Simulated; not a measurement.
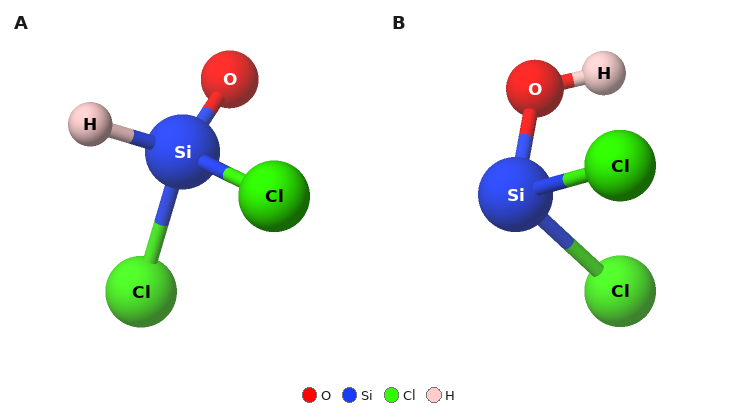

2 stationary structures of one formula. The species has charge −1 and is a spin singlet. Geometries: PBE0-D4/def2-TZVPD. Electronic energies: PBE0-D4/def2-TZVPPD, without zero-point energy. No frequency run is at hand to confirm each as a minimum.

### Are they conformers, stereoisomers or constitutional isomers?

They are constitutional isomers of Cl2HOSi(-): A `[O-][SiH](Cl)Cl`, B `O[Si-](Cl)Cl`.

### Rank them by energy, lowest first.

A is lowest (Cs); B lies 0.426 eV above it (Cs).

Of two timed runs behind this (PBE0-D4/def2-TZVPPD), the shorter took 3.1 s of wall time and the longer 4.7 s, on 2 threads of Arm Neoverse V2 or Intel Xeon at 2.8 GHz. Shared hosts; development build.
